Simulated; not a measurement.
Run report: SiH$_{3}$, geometry relaxation

- system: SiH$_{3}$, multiplicity 2
- method: PBE0/def2-SVP, UKS

Figures and captions count atoms from 1; the log counts them from 0 in places.

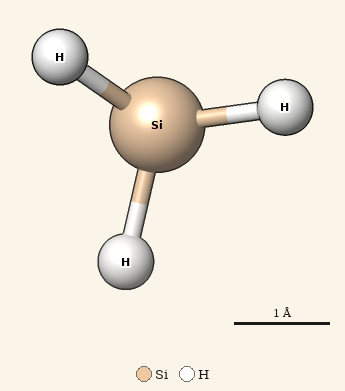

Fig. 1: The starting structure (ball-and-stick view, seen at a tilt). Bond lengths as drawn: H–Si 1.48 Å.

The input:
```yaml
crystal:
  periodic: [false, false, false]
  atoms:
    - symbol: Si
      position_ang: [0.043300, -0.019300, -0.030700]
    - symbol: H
      position_ang: [-0.367800, -0.192600, -1.443700]
    - symbol: H
      position_ang: [0.768600, -1.217900, 0.451600]
    - symbol: H
      position_ang: [0.880500, 1.193400, 0.123400]
basis:
  gaussian:
    orbitals: def2-SVP
magnetization:
  spin_polarized: true
  initial_magnetization: 1
hamiltonian:
  xc: pbe0
relax: {}
```

Machine: 1 thread of Arm Neoverse V2, 24 GiB of memory available, shared host.

Launch command:
```bash
dft run in.yaml --threads 1 --pin off --max-ram 3480MiB --events-out events.jsonl --progress --plain --runs-dir runs
```

Log:
```
The last accepted step is kept in runs//last_step.txt (removed where the run ends without a failure and the disk answers)
Functional definition: PBE0
  name "PBE0"
  parameter a = 0.25
  parameter kappa = 0.804
  parameter beta = 0.06672455060314922
  exchange = (1 - a)*pbe_x(kappa = kappa, mu = beta*pi^2/3) + a*exact_x
  correlation = pbe_c(beta = beta)
338 factors; integrals over basis functions are off by at most 1.5e-4 eV
mean field evaluation 1: about -7918.4640 eV, gradient 5.0e0 eV
mean field evaluation 2: about -7918.6699 eV, gradient 1.5e0 eV
mean field evaluation 4: about -7918.6920 eV, gradient 5.8e-2 eV
mean field evaluation 8: about -7918.6919 eV, gradient 9.3e-4 eV
mean field -7918.69194345 eV, -291.0065614396 hartree, gradient 1.9e-5 eV, S^2 0.752350; 0 other end points of the search recorded, 0 dependent functions left out
the calculation of the forces begins
reference -7918.69196275 eV, -291.0065621488 hartree; 9, 8 occupied and 24, 25 virtual orbitals, 338 factors
relax step   1: F+E_penalty+E_count = -7918.69194345 eV  Δ(F+E_penalty+E_count) = +0.000e0 eV  max|allowed force component| = 2.150e-1 eV/Å  Δτ_max = 0.0000 Å  (21 SCF iters, accepted)
these checks for a lower state are left out or cut short: starts, cluster_reference, orbital_swaps, neighbouring_geometries, increment
338 factors; integrals over basis functions are off by at most 1.6e-4 eV
mean field evaluation 16: about -7918.6974 eV, gradient 1.5e-5 eV
mean field -7918.69741502 eV, -291.0067625162 hartree, gradient 1.5e-5 eV, S^2 0.752485; 0 other end points of the search recorded, 0 dependent functions left out
the calculation of the forces begins
reference -7918.69743428 eV, -291.0067632238 hartree; 9, 8 occupied and 24, 25 virtual orbitals, 338 factors
relax step   2: F+E_penalty+E_count = -7918.69741502 eV  Δ(F+E_penalty+E_count) = -5.472e-3 eV  max|allowed force component| = 6.126e-2 eV/Å  Δτ_max = 0.0194 Å  (20 SCF iters, accepted)
these checks for a lower state are left out or cut short: starts, cluster_reference, orbital_swaps, neighbouring_geometries, increment
338 factors; integrals over basis functions are off by at most 1.6e-4 eV
mean field -7918.69752315 eV, -291.0067664900 hartree, gradient 1.1e-5 eV, S^2 0.752397; 0 other end points of the search recorded, 0 dependent functions left out
the calculation of the forces begins
reference -7918.69754245 eV, -291.0067671991 hartree; 9, 8 occupied and 24, 25 virtual orbitals, 338 factors
relax step   3: F+E_penalty+E_count = -7918.69752315 eV  Δ(F+E_penalty+E_count) = -1.081e-4 eV  max|allowed force component| = 5.095e-2 eV/Å  Δτ_max = 0.0123 Å  (22 SCF iters, accepted)
these checks for a lower state are left out or cut short: starts, cluster_reference, orbital_swaps, neighbouring_geometries, increment
338 factors; integrals over basis functions are off by at most 1.6e-4 eV
mean field -7918.69773762 eV, -291.0067743716 hartree, gradient 1.5e-5 eV, S^2 0.752435; 0 other end points of the search recorded, 0 dependent functions left out
the calculation of the forces begins
reference -7918.69775690 eV, -291.0067750800 hartree; 9, 8 occupied and 24, 25 virtual orbitals, 338 factors
relax step   4: F+E_penalty+E_count = -7918.69773762 eV  Δ(F+E_penalty+E_count) = -2.145e-4 eV  max|allowed force component| = 1.384e-4 eV/Å  Δτ_max = 0.0054 Å  (19 SCF iters, accepted)
338 factors; integrals over basis functions are off by at most 1.6e-4 eV
mean field evaluation 32: about -7918.6791 eV, gradient 1.4e0 eV
```

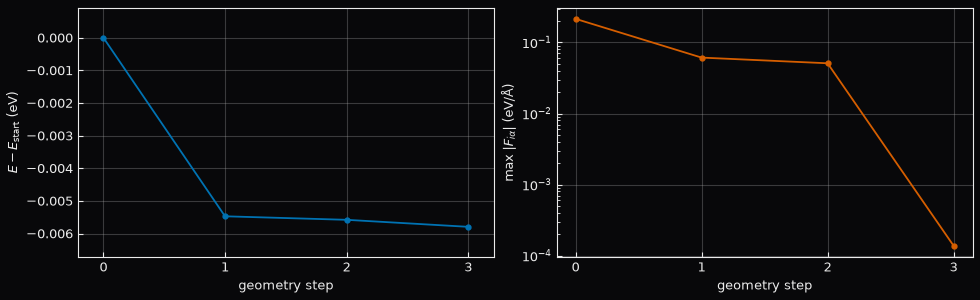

Fig. 2: Progress of the relaxation, step by step (the first geometry is step 0 here and step 1 in the log).

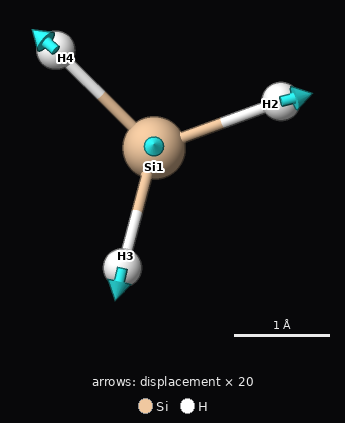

Fig. 3: The starting structure with the displacements as teal arrows, magnified 20 times (ball-and-stick view, seen at a tilt). The two geometries are laid on each other by the best rigid fit. The largest moves after the best rigid fit, 0.018 Å, are those of H2, H3 and H4. By element the largest moves are H 0.018 Å, Si 0.012 Å. Among the contacts that change: Si1–H2 1.482 → 1.494 Å. Over 3 geometry steps the energy falls by 0.006 eV. Largest force component: 0.21 eV/Å at the start, 0.00014 eV/Å at the end. (Atoms are counted from 1 in the order of the input.)

```
mean field -7918.69773762 eV, -291.0067743716 hartree, gradient 1.5e-5 eV, S^2 0.752435; 1 other end points of the search recorded, 0 dependent functions left out
the calculation of the forces begins
reference -7918.69775690 eV, -291.0067750800 hartree; 9, 8 occupied and 24, 25 virtual orbitals, 338 factors
Total energy: -7918.69775690 eV, -291.0067750800 hartree
Atom 0 at     0.053024    -0.020665    -0.037297 Å, force    -0.000138     0.000017     0.000082 eV/Å
Atom 1 at    -0.381139    -0.193654    -1.456152 Å, force     0.000127     0.000007     0.000093 eV/Å
Atom 2 at     0.769701    -1.232037     0.463227 Å, force     0.000012     0.000112    -0.000104 eV/Å
Atom 3 at     0.883014     1.209955     0.130822 Å, force     0.000000    -0.000136    -0.000071 eV/Å
Dipole moment:    -0.005407     0.000747     0.003646 e Å
```

Trajectory as extended XYZ (Å, eV, eV/Å), 4 frames, from step=1 to step=4:
```
4
Properties=species:S:1:pos:R:3:forces:R:3 step=1 energy=-7918.69194
Si    0.0433   -0.0193   -0.0307   -0.0718   0.0094   0.0462
H    -0.3678   -0.1926   -1.4437   -0.1128  -0.0237  -0.2132
H     0.7686   -1.2179    0.4516    0.0826  -0.2007   0.1118
H     0.8805    1.1934    0.1234    0.1019   0.2150   0.0551
4
Properties=species:S:1:pos:R:3:forces:R:3 step=2 energy=-7918.69741
Si    0.0587   -0.0215   -0.0411   -0.0613   0.0084   0.0407
H    -0.3833   -0.1934   -1.4553    0.0042  -0.0052  -0.0370
H     0.7679   -1.2322    0.4648    0.0274  -0.0264   0.0015
H     0.8813    1.2106    0.1322    0.0297   0.0233  -0.0052
4
Properties=species:S:1:pos:R:3:forces:R:3 step=3 energy=-7918.69752
Si    0.0486   -0.0200   -0.0343    0.0510  -0.0070  -0.0344
H    -0.3795   -0.1938   -1.4570   -0.0022   0.0046   0.0329
H     0.7711   -1.2321    0.4621   -0.0233   0.0236  -0.0023
H     0.8844    1.2096    0.1298   -0.0254  -0.0211   0.0038
4
Properties=species:S:1:pos:R:3:forces:R:3 step=4 energy=-7918.69774
Si    0.0530   -0.0207   -0.0373   -0.0001   0.0000   0.0001
H    -0.3811   -0.1937   -1.4562    0.0001   0.0000   0.0001
H     0.7697   -1.2320    0.4632    0.0000   0.0001  -0.0001
H     0.8830    1.2100    0.1308    0.0000  -0.0001  -0.0001
```

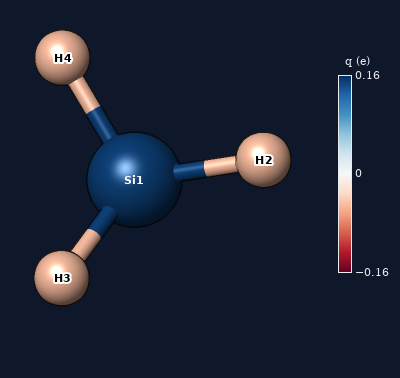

Fig. 4: Mulliken charges, as the colour of each atom (ball-and-stick view, seen at a tilt; atoms are numbered from 1 in the order of the input). By element: Si +0.15 and H −0.05 e.

Key numbers:

| quantity | value |
| --- | --- |
| outcome | converged |
| total energy | −291.006775 hartree |
| basis functions | 33 |
| largest force | 0.000 eV/Å |
| ⟨S²⟩ | 0.752 |
| SCF solution under orbital rotations | stable |
| dipole moment | 0.03 D |
| wall time | 2.5 s |
| peak memory | 0.09 GiB |
